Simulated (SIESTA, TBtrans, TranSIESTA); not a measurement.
# Green-function transport: Sb chain with one bond drawn out by 0.3 Å, first of a series, part 2 of 5

Aim: the trend of the conductance over a series that starts from Sb chain with one bond drawn out by 0.3 Å. The current runs along the third cell vector; the first and last atoms are layers of the leads.

SIESTA 5.4.2, TranSIESTA 5.4.2 and TBtrans 5.4.2; PBEsol, numerical atomic orbitals (SZP), PseudoDojo norm-conserving files converted to PSML; Green functions with half-infinite leads (the session's first sound run).

So far. Step 2 (The electrode): SIESTA lists orbital radii in bohr. The longest on the lead's atoms, 6.78 bohr, is 3.59 Å, so two such orbitals overlap up to 7.17 Å; the nearest atoms of layers two apart are 11.00 Å apart. The projectors of the pseudopotentials let the Hamiltonian reach a little farther than the overlap. Step 3 (The junction at zero bias, case stretch 0.3 Å): The open region is not held to a fixed charge; it ends 0.016 electron under neutrality, which is small.

## (4) Transmission at zero bias, case stretch 0.3 Å

This step: PBEsol, numerical atomic orbitals (SZP), PseudoDojo norm-conserving files converted to PSML; open system by non-equilibrium Green functions (TBtrans 5.4.2).

T(E) comes from the Green function of the saved Hamiltonian with both leads attached, energy by energy.

The input, TBT.fdf:

```
TS.Voltage 0 eV
%block TBT.k
  1 0 0 0.0
  0 1 0 0.0
  0 0 1 0.0
%endblock TBT.k
%block TBT.Contour.line
  from -2.0125 eV to 2.0125 eV
  delta 0.025 eV
  method mid-rule
%endblock TBT.Contour.line
TBT.T.Bulk true
TBT.DOS.Gf true
TBT.T.Eig 3
TBT.Elecs.Eta 0.0001 eV
TBT.DOS.A true
TBT.Current.Orb true
%include DEV.fdf
```

Run with:

```sh
OMP_NUM_THREADS=1 mpirun -n 4 tbtrans TBT.fdf > s0.tbt0.out
```

The log of the run:

```text
[set-up: chosen lines alone; mixer, timer, moment and ruler lines and repeats of a warning are left out throughout]
                           *  WELCOME TO TBtrans  *
reinit: Reading from file TBT.fdf
reinit: System Label: DEV
tbt: Number of transport k-points = 1
tbt: Electronic temperature (reference)             =  300.0000 K
tbt: No applied bias
tbt:           >> Electrodes <<
tbt: >> Left
tbt:   Chemical shift                               =    0.000000 eV
tbt:   Electronic temperature                       =  300.000000 K
tbt:   Electrode self-energy imaginary Eta          =  0.1000E-03 eV
tbt: >> Right
tbt:   Chemical shift                               =    0.000000 eV
tbt:   Electronic temperature                       =  300.000000 K
tbt:   Electrode self-energy imaginary Eta          =  0.1000E-03 eV
ts:              >> TBtrans contour <<
 Left principal cell is perfect!
 Right principal cell is perfect!
Region (4): [A]-device
  [ 4 -- 7 ]
  [ 1 -- 3 ]
  [ 4 -- 5 ]
  [ 8 -- 10 ]
  [ 6 -- 7 ]
Region (3): [TRI] device region
tbt: [memory] sum of electrode and sparse: 432.906 kB
tbt: Estimated file size of DEV.TBT.nc: 1.650 MB
[...]
Currents (ensure entire Fermi function window):
Left -> Right, V [V] / I [A]:  0.00000     V /  0.00000     A
Left -> Right, V [V] / P [W]:  0.00000     V /  0.00000     W
```

Elapsed: 0.99 s, on 4 MPI ranks of Arm Neoverse V2, shared host; peak memory 0.18 GiB.

This step gave:

```
transmission at the Fermi level : 2.723
open channels of the lead       : 2.999
conductance                     : 2.723 G₀
thermopower                     : -0.3256 μV/K
```

One spin. Transmission against energy, zero at the Fermi level:

| energy (eV) | transmission |
| --- | --- |
| -2.000 | 0.935 |
| -1.800 | 0.938 |
| -1.600 | 1.04 |
| -1.400 | 1.84 |
| -1.200 | 2.11 |
| -1.000 | 2.31 |
| -0.800 | 2.45 |
| -0.600 | 2.56 |
| -0.400 | 2.64 |
| -0.200 | 2.69 |
| 0.000 | 2.72 |
| 0.200 | 2.74 |
| 0.400 | 2.75 |
| 0.450 | 2.75 |
| 0.600 | 2.74 |
| 0.800 | 2.73 |
| 1.000 | 2.72 |
| 1.200 | 2.69 |
| 1.400 | 2.64 |
| 1.600 | 2.55 |
| 1.800 | 2.33 |
| 2.000 | 0.964 |

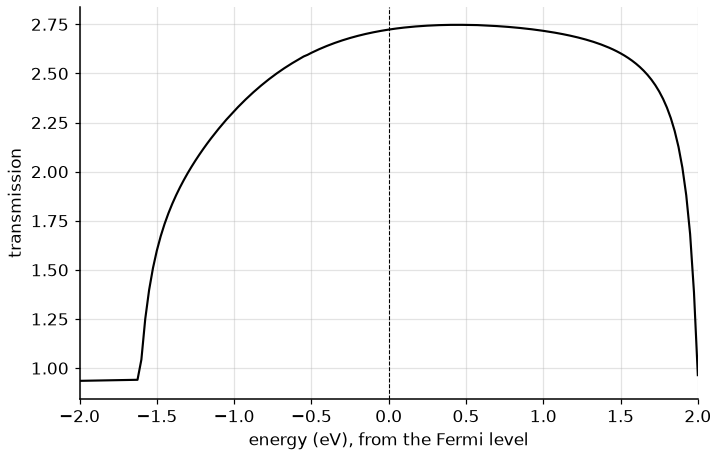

Transmission, plotted against energy.

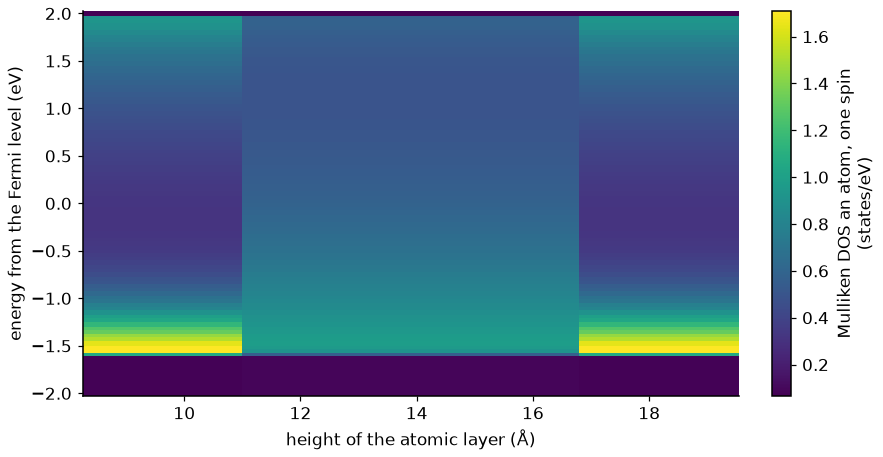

Mulliken DOS an atom, one spin over height of the atomic layer and energy from the Fermi level.

One spin. Open channels of the lead against energy, zero at the Fermi level:

| energy (eV) | open channels of the lead |
| --- | --- |
| -2.000 | 1.000 |
| -1.500 | 3.00 |
| -1.000 | 3.00 |
| -0.500 | 3.00 |
| 0.000 | 3.00 |
| 0.500 | 3.00 |
| 1.000 | 3.00 |
| 1.500 | 3.00 |
| 2.000 | 1.00 |

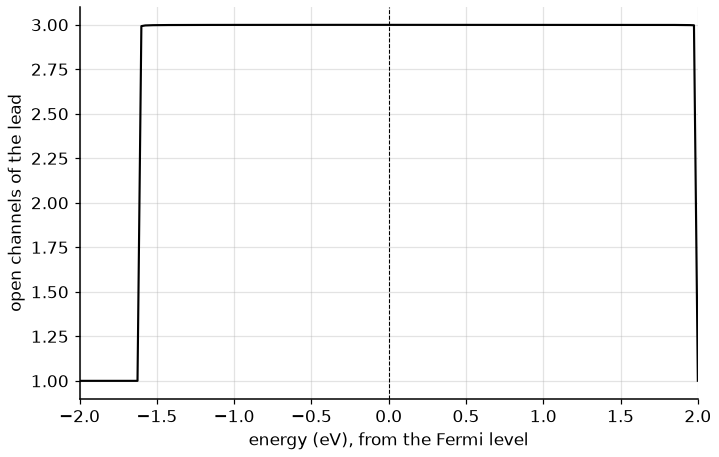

Open channels of the lead, plotted against energy.

One spin; device region. Density of states, device against energy, zero at the Fermi level; read off at these points:

| energy (eV) | density of states, device (states/eV) |
| --- | --- |
| -2.000 | 0.328 |
| -1.750 | 0.322 |
| -1.500 | 5.33 |
| -1.250 | 4.00 |
| -1.000 | 3.00 |
| -0.750 | 2.40 |
| -0.500 | 2.06 |
| -0.250 | 1.88 |
| 0.000 | 1.80 |
| 0.250 | 1.78 |
| 0.500 | 1.81 |
| 0.750 | 1.87 |
| 1.000 | 1.97 |
| 1.250 | 2.12 |
| 1.500 | 2.34 |
| 1.750 | 2.71 |
| 1.900 | 3.01 |
| 2.000 | 0.273 |

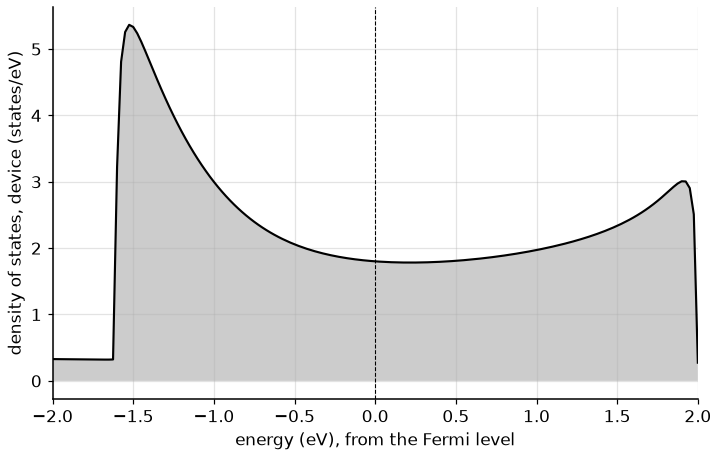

Density of states, device against energy.

Table of eigenchannel transmission by energy, zero at the Fermi level:

| energy (eV) | channel 1 | channel 2 = channel 3 |
| --- | --- | --- |
| -2.000 | 0.935 | 3.7e-12 |
| -1.500 | 0.942 | 0.328 |
| -1.000 | 0.947 | 0.680 |
| -0.500 | 0.952 | 0.827 |
| 0.000 | 0.956 | 0.884 |
| 0.500 | 0.959 | 0.894 |
| 1.000 | 0.961 | 0.878 |
| 1.500 | 0.963 | 0.820 |
| 2.000 | 0.964 | 5.8e-6 |

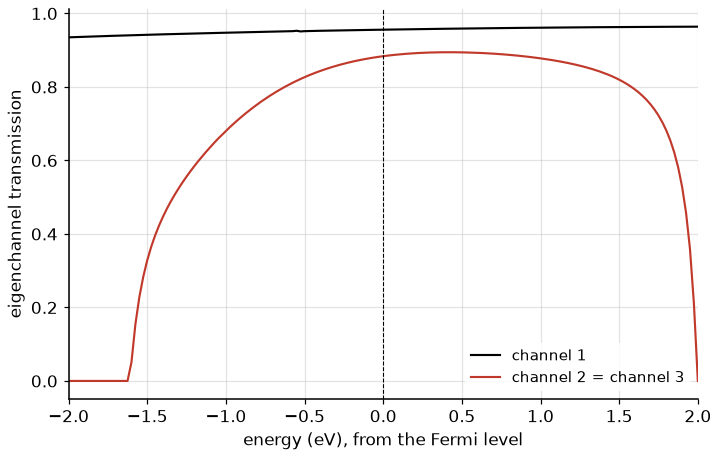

Eigenchannel transmission against energy.

The conductance is 2.72 G0. The largest eigenchannels at the Fermi level pass 0.96, 0.88 and 0.88. By hand: With G0 = 2e²/h = 77.48 µS, G = 2.72 × 77.48 µS = 211 µS, a resistance of 4.74 kΩ. Mott's formula S = −(π²k²T/3e) d ln T/dE has the factor 7.33 µV/K × eV at 300 K; T(−0.05 eV) = 2.716 and T(+0.05 eV) = 2.729 give a slope of 0.0442 per eV and S ≈ -0.324 µV/K, against -0.326 from the full integral. The shot noise follows from the channels: F = ΣT(1 − T)/ΣT = 0.248 / 2.72 = 0.091.

## (5) Self-consistent junction under bias, case stretch 0.3 Å

This step: PBEsol, numerical atomic orbitals (SZP), PseudoDojo norm-conserving files converted to PSML; open system by non-equilibrium Green functions (TranSIESTA 5.4.2).

The lower lead's level is set to +0.25 eV and the upper one's to -0.25 eV. The run starts from the density of the voltage before, since a large jump in bias often fails to converge.

The input, DEV.fdf:

```
SystemLabel DEV
NumberOfAtoms 10
NumberOfSpecies 1
%block ChemicalSpeciesLabel
  1 51 Sb
%endblock ChemicalSpeciesLabel
LatticeConstant 1.0 Ang
%block LatticeVectors
  9.000000 0.000000 0.000000
  0.000000 9.000000 0.000000
  0.000000 0.000000 27.800000
%endblock LatticeVectors
AtomicCoordinatesFormat Ang
%block AtomicCoordinatesAndAtomicSpecies
  4.500000 4.500000 1.375000 1
  4.500000 4.500000 4.125000 1
  4.500000 4.500000 6.875000 1
  4.500000 4.500000 9.625000 1
  4.500000 4.500000 12.375000 1
  4.500000 4.500000 15.425000 1
  4.500000 4.500000 18.175000 1
  4.500000 4.500000 20.925000 1
  4.500000 4.500000 23.675000 1
  4.500000 4.500000 26.425000 1
%endblock AtomicCoordinatesAndAtomicSpecies
XC.Functional GGA
XC.Authors PBEsol
PAO.BasisSize SZP
PAO.EnergyShift 0.01 Ry
PAO.SplitNorm 0.15
Mesh.Cutoff 250 Ry
ElectronicTemperature 300 K
Spin non-polarized
MaxSCFIterations 120
SCF.MustConverge true
SCF.DM.Tolerance 0.002
SCF.H.Tolerance 0.03 eV
TS.SCF.DM.Tolerance 0.0001
TS.SCF.H.Tolerance 3.675e-04 Ry
SCF.Mixer.Method Pulay
SCF.Mixer.Weight 0.1
SCF.Mixer.History 4
WriteMullikenPop 1
%block kgrid.MonkhorstPack
  1 0 0 0.0
  0 1 0 0.0
  0 0 6 0.0
%endblock kgrid.MonkhorstPack
%block TS.Elecs
  Left
  Right
%endblock TS.Elecs
%block TS.Elec.Left
  HS ELEC.TSHS
  DM-init bulk
  chemical-potential Left
  semi-inf-direction -A3
  electrode-position 1
  bulk true
  Eta 0.0001 eV
  Out-of-core true
  tbt.Out-of-core false
%endblock TS.Elec.Left
%block TS.Elec.Right
  HS ELEC.TSHS
  DM-init bulk
  chemical-potential Right
  semi-inf-direction +A3
  electrode-position end -1
  bulk true
  Eta 0.0001 eV
  Out-of-core true
  tbt.Out-of-core false
%endblock TS.Elec.Right
%block TS.ChemPots
  Left
  Right
%endblock TS.ChemPots
%block TS.ChemPot.Left
  mu V/2
  contour.eq
    begin
      C-Left
      T-Left
    end
%endblock TS.ChemPot.Left
%block TS.Contour.C-Left
  part circle
  from -50.0 eV + V/2 to -10 kT + V/2
  points 25
  method g-legendre
%endblock TS.Contour.C-Left
%block TS.Contour.T-Left
  part tail
  from prev to inf
  points 10
  method g-fermi
%endblock TS.Contour.T-Left
%block TS.ChemPot.Right
  mu -V/2
  contour.eq
    begin
      C-Right
      T-Right
    end
%endblock TS.ChemPot.Right
%block TS.Contour.C-Right
  part circle
  from -50.0 eV - V/2 to -10 kT - V/2
  points 25
  method g-legendre
%endblock TS.Contour.C-Right
%block TS.Contour.T-Right
  part tail
  from prev to inf
  points 10
  method g-fermi
%endblock TS.Contour.T-Right
TS.Elecs.Neglect.Principal true
TS.Contours.Eq.Pole 2.5 eV
%block TS.Contours.nEq
  neq
%endblock TS.Contours.nEq
%block TS.Contour.nEq.neq
  part line
  from -|V|/2 - 5 kT to |V|/2 + 5 kT
  delta 0.02 eV
  method mid-rule
%endblock TS.Contour.nEq.neq
SaveElectrostaticPotential true
DM.UseSaveDM true
SolutionMethod transiesta
TS.Voltage 0.5 eV
TS.SCF.dQ.Converge false
TS.Contours.nEq.Eta 0.005 eV
```

Run with:

```sh
OMP_NUM_THREADS=1 mpirun -n 4 siesta DEV.fdf > s0.scf0.5.out
```

The log of the run:

```text
[set-up: chosen lines alone; mixer, timer, moment and ruler lines and repeats of a warning are left out throughout]
                           *  WELCOME TO SIESTA  *
reinit: Reading from file DEV.fdf
reinit: System Label: DEV
Semicore shell(s) with 10 electrons included in the valence for Sb
# WARNING: This information might be incomplete!
siesta: System type = chain
initatomlists: Number of atoms, orbitals, and projectors:     10   140   180
redata: Spin configuration                          = none
redata: Mesh Cutoff                                 =   250.0000 Ry
redata: Max. number of SCF Iter                     =      120
Total number of electrons:   150.000000
siesta: k-grid: Number of k-points = 4
ts: Voltage                                         =    0.5000 Volts
ts: Electronic temperature                          =  300.000000 K
ts: Solution method                                 =    BTD
ts:           >> Electrodes <<
ts: >> Left
ts:   Semi-infinite direction for electrode         = negative wrt. E3
ts:   Chemical shift                                =    0.250000 eV
ts:   Electronic temperature                        =  300.000000 K
ts:   Bulk H, S in electrode region                 =    T
ts: >> Right
ts:   Semi-infinite direction for electrode         = positive wrt. E3
ts:   Chemical shift                                =   -0.250000 eV
ts:   Electronic temperature                        =  300.000000 K
ts:   Bulk H, S in electrode region                 =    T
ts:            >> Residual contour <<
ts:    Number of poles                              =   16
ts:    Number of poles                              =   16
ts:          >> Equilibrium contour <<
ts:         >> non-Equilibrium contour <<
 Left principal cell is perfect!
 Right principal cell is perfect!
Attempting to read DM, EDM from TSDE file... Succeeded...
                     *  WELCOME TO TRANSIESTA  *
InitMesh: MESH = 90 x 90 x 270 = 2187000
InitMesh: Mesh cutoff (required, used) =   250.000   260.699 Ry
[...]
transiesta: Charge distribution, target =    150.00000
Total charge                  [Q]  :    149.98450
Device                        [D]  :     59.13474
Left                          [E1] :    44.13194
Left                 / device [C1] :     0.85891
Right                         [E2] :    44.13194
Right                / device [C2] :     0.85891
Other                         [O]  :      0.86806
Excess charge                [dQ]  : -1.55043E-02
ts-q:         D        E1        C1        E2        C2         dQ
ts-q:    59.139    44.132     0.879    44.132     0.825 -0.253E-01
[...]
iscf     Eharris(eV)        E_KS(eV)     FreeEng(eV)     dDmax    Ef(eV) dHmax(eV)
ts-scf:    1   -30222.108900   -30222.363889   -30222.363889  0.063886 -4.561838  0.268213
ts-q:    59.151    44.132     0.875    44.132     0.830 -0.123E-01
ts-scf:    2   -30222.527136   -30222.446554   -30222.446554  0.013222 -4.561838  0.210793
ts-q:    59.131    44.132     0.871    44.132     0.834 -0.321E-01
ts-scf:    3   -30222.273424   -30222.361300   -30222.361300  0.006473 -4.561838  0.193198
ts-q:    59.145    44.132     0.866    44.132     0.841 -0.155E-01
ts-scf:    4   -30222.562641   -30222.461562   -30222.461562  0.006614 -4.561838  0.076285
ts-q:    59.142    44.132     0.863    44.132     0.845 -0.172E-01
ts-scf:    5   -30222.462301   -30222.462041   -30222.462041  0.002102 -4.561838  0.033787
ts-q:    59.142    44.132     0.862    44.132     0.847 -0.174E-01
ts-scf:    6   -30222.466223   -30222.463994   -30222.463994  0.000655 -4.561838  0.012943
ts-q:    59.142    44.132     0.862    44.132     0.847 -0.176E-01
ts-scf:    7   -30222.459636   -30222.461856   -30222.461856  0.000337 -4.561838  0.006995
ts-q:    59.141    44.132     0.862    44.132     0.847 -0.184E-01
ts-scf:    8   -30222.451256   -30222.456590   -30222.456590  0.000261 -4.561838  0.004504
ts-q:    59.142    44.132     0.862    44.132     0.847 -0.178E-01
ts-scf:    9   -30222.463732   -30222.460133   -30222.460133  0.000150 -4.561838  0.004086
ts-q:    59.141    44.132     0.862    44.132     0.847 -0.180E-01
ts-scf:   10   -30222.455299   -30222.457727   -30222.457727  0.000148 -4.561838  0.001300
ts-q:    59.141    44.132     0.862    44.132     0.847 -0.180E-01
ts-scf:   11   -30222.456966   -30222.457347   -30222.457347  0.000055 -4.561838  0.000731
SCF Convergence by DM+H criterion
max |DM_out - DM_in|         :     0.0000552452
max |H_out - H_in|      (eV) :     0.0007311437
     Q(TS) - Q(dev)          :    -0.0180277369
SCF cycle converged after 11 iterations
[...]
siesta: E_KS(eV) =           -24673.6711
[...]
Max    0.882333    constrained
[...]
Max    0.882333    constrained
[...]
transiesta: Charge distribution, target =    150.00000
Total charge                  [Q]  :    149.98197
Device                        [D]  :     59.14139
Left                          [E1] :    44.13194
Left                 / device [C1] :     0.86180
Right                         [E2] :    44.13194
Right                / device [C2] :     0.84683
Other                         [O]  :      0.86806
Excess charge                [dQ]  : -1.80277E-02
[...]
siesta: Final energy (eV):
siesta:  Band Struct. =   -3762.815513
siesta:       Kinetic =   14457.020538
siesta:       Hartree =   15903.242344
siesta:         Edftu =       0.000000
siesta:       Eso     =       0.000000
siesta:    Ext. field =       0.000000
siesta:         Exch. =   -5732.572355
siesta:         Corr. =    -375.019944
siesta:     Bulk bias =       0.000000
siesta:   Exch.-corr. =   -6107.592298
siesta:  Ion-electron =  -46285.091614
siesta:       Ion-ion =   -2641.250037
siesta:       Ekinion =       0.000000
siesta: D3 dispersion =       0.000000
siesta:         Total =  -24673.671068
ts:         E-dN  =       0.062446
ts:     Band Stru =   -1509.831911
ts:       Kinetic =    5787.429526
ts:      Ion-elec =  -43164.286882
ts:         Total =  -30222.457347
siesta:         Fermi =      -4.561838
siesta: Atomic forces (eV/Ang):
siesta:      1    0.000000    0.000000   -0.168527
siesta:      2    0.000000    0.000000    0.037173
siesta:      3   -0.000000   -0.000000    0.314565
siesta:      4   -0.000000    0.000000    0.153219
siesta:      5    0.000000   -0.000000    0.646607
siesta:      6   -0.000000    0.000000   -0.589297
siesta:      7   -0.000000    0.000000   -0.882333
siesta:      8    0.000000   -0.000000    0.625615
siesta:      9    0.000000    0.000000   -0.018879
siesta:     10   -0.000000    0.000000   -0.185886
siesta: ----------------------------------------
siesta:    Tot   -0.000000    0.000000   -0.067744
[...]
WARNING: BASIS_ENTHALPY and BASIS_HARRIS_ENTHALPY files are deprecated. They will be removed in future releases.
[...]
Mulliken Atomic Populations:
Atom #   charge [q] valence [e]  Species
     1    -0.000000   15.000000  Sb
     2    -0.000162   15.000162  Sb
     3     0.003288   14.996712  Sb
     4     0.004092   14.995908  Sb
     5    -0.002324   15.002324  Sb
     6     0.006326   14.993674  Sb
     7    -0.003803   15.003803  Sb
     8     0.010683   14.989317  Sb
     9    -0.000071   15.000071  Sb
    10    -0.000000   15.000000  Sb
--------------------
 Total     0.018028
[...]
dhscf: Vacuum level (max, mean) =    0.302534    0.017944 eV
[...]
Job completed
Job completed
```

The job ended after 7.1 s (4 MPI ranks; peak memory 0.84 GiB).

This step gave:

```yaml
excess_charge_of_the_open_region: -0.018 e
```

The potential energy less that at 0 V, bias 0.5 V oscillates, so the rows of the table below give means over windows of 2.5 Å about each position, cut where the curve ends. Its maxima inside the range that stand out by 2 % of the span (Å: eV): 7.2: 0.208, 12.4: 0.0600, 17.5: 0.00878, 22.7: -0.201. Its minima: 5.6: 0.190, 10.3: -0.00532, 15.0: -0.0618, 20.5: -0.232.

Electrostatic, mean over the points within 1.5 Å of the atoms' projections. Table of potential energy less that at 0 V, bias 0.5 V by z; means over each step:

| z (Å) | potential energy less that at 0 V, bias 0.5 V (eV) |
| --- | --- |
| 0.0 | 0.242 |
| 2.5 | 0.218 |
| 5.0 | 0.194 |
| 7.5 | 0.183 |
| 10.0 | 0.0236 |
| 12.5 | 0.0403 |
| 15.0 | -0.0478 |
| 17.5 | -0.0143 |
| 20.0 | -0.191 |
| 22.5 | -0.205 |
| 25.0 | -0.218 |
| 27.5 | -0.241 |

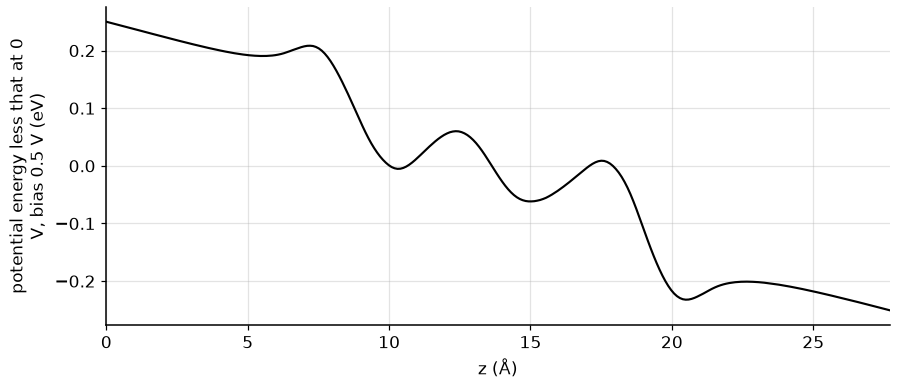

Potential energy less that at 0 V, bias 0.5 V, plotted against z.

The open region is not held to a fixed charge; it ends 0.018 electron under neutrality, which is small. Over a third of the bias falls in the electrode layers or within 2 Å of them; a longer scattering region was not tried.

## (6) Transmission and current under bias, case stretch 0.3 Å

This step: PBEsol, numerical atomic orbitals (SZP), PseudoDojo norm-conserving files converted to PSML; open system by non-equilibrium Green functions (TBtrans 5.4.2).

The transmission is formed anew from the Hamiltonian under bias, and the current is its integral weighted by the difference of the leads' Fermi functions.

Changes to TBT.fdf since step 4:

```diff
@@ -1,2 +1,2 @@
-TS.Voltage 0 eV
+TS.Voltage 0.5 eV
 %block TBT.k
```

Run with:

```sh
OMP_NUM_THREADS=1 mpirun -n 4 tbtrans TBT.fdf > s0.tbt0.5.out
```

The log of the run:

```text
[set-up: chosen lines alone; mixer, timer, moment and ruler lines and repeats of a warning are left out throughout]
                           *  WELCOME TO TBtrans  *
reinit: Reading from file TBT.fdf
reinit: System Label: DEV
tbt: Number of transport k-points = 1
tbt: Electronic temperature (reference)             =  300.0000 K
tbt: Voltage                                        =    0.5000 Volts
tbt:           >> Electrodes <<
tbt: >> Left
tbt:   Chemical shift                               =    0.250000 eV
tbt:   Electronic temperature                       =  300.000000 K
tbt:   Electrode self-energy imaginary Eta          =  0.1000E-03 eV
tbt: >> Right
tbt:   Chemical shift                               =   -0.250000 eV
tbt:   Electronic temperature                       =  300.000000 K
tbt:   Electrode self-energy imaginary Eta          =  0.1000E-03 eV
ts:              >> TBtrans contour <<
 Left principal cell is perfect!
 Right principal cell is perfect!
Region (4): [A]-device
  [ 4 -- 7 ]
  [ 1 -- 3 ]
  [ 4 -- 5 ]
  [ 8 -- 10 ]
  [ 6 -- 7 ]
Region (3): [TRI] device region
tbt: [memory] sum of electrode and sparse: 432.906 kB
tbt: Estimated file size of DEV.TBT.nc: 1.650 MB
[...]
Currents (ensure entire Fermi function window):
Left -> Right, V [V] / I [A]: 0.500000     V / 0.523088E-04 A
Left -> Right, V [V] / P [W]: 0.500000     V / -.129927E-04 W
```

It took 0.99 s on 4 MPI ranks; peak memory 0.18 GiB.

This step gave:

* transmission at the Fermi level: 2.705
* current: 1.05e-4 A, both spins

One spin; bias 0.5 V. Transmission against energy, zero at the mean Fermi level:

| energy (eV) | transmission |
| --- | --- |
| -2.0000 | 0.935 |
| -1.7500 | 0.938 |
| -1.5000 | 0.942 |
| -1.3500 | 2.32 |
| -1.2500 | 2.10 |
| -1.0000 | 2.28 |
| -0.7500 | 2.46 |
| -0.5000 | 2.57 |
| -0.2500 | 2.65 |
| 0.0000 | 2.70 |
| 0.2500 | 2.74 |
| 0.4500 | 2.75 |
| 0.5000 | 2.75 |
| 0.7500 | 2.73 |
| 1.0000 | 2.71 |
| 1.2500 | 2.70 |
| 1.5000 | 2.69 |
| 1.7500 | 0.974 |
| 2.0000 | 0.964 |

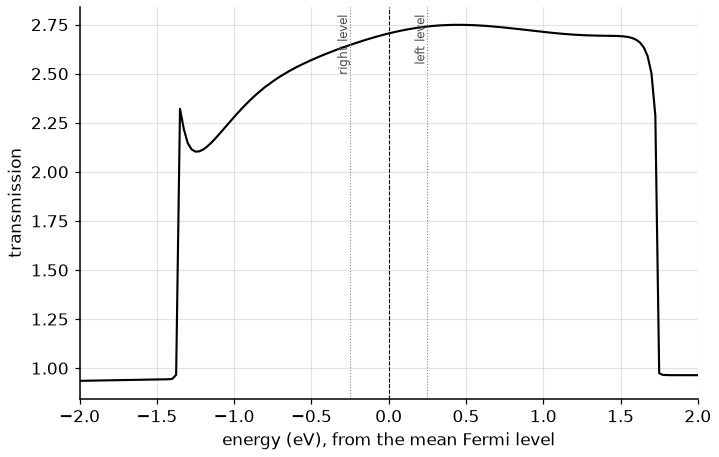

Transmission, plotted against energy.

The current is 105 μA for both spins, so I/V is 2.70 G0. TBtrans prints one spin, half of that. By hand: Landauer's sum over the window from -0.25 to 0.25 eV: T at five even points is 2.65, 2.68, 2.70, 2.73, 2.74, Simpson's rule gives a mean of 2.70, and I ≈ 77.48 µS × 2.70 × 0.5 V = 105 μA, with sharp Fermi edges.

(Continued in part 3 of 5.)

[Logs are printed without paths, hosts, clocks, repeated set-up lines and the standing remarks that a program may print on its own settings, such as how far it seeks lower states.]

[Hosts, paths, dates, database ids (printed as entryN), source tags and the programs' standing remarks are cut or masked in the printed files.]

[The hand estimate by Mott's formula is printed only where it lies within 25 % of the full integral.]
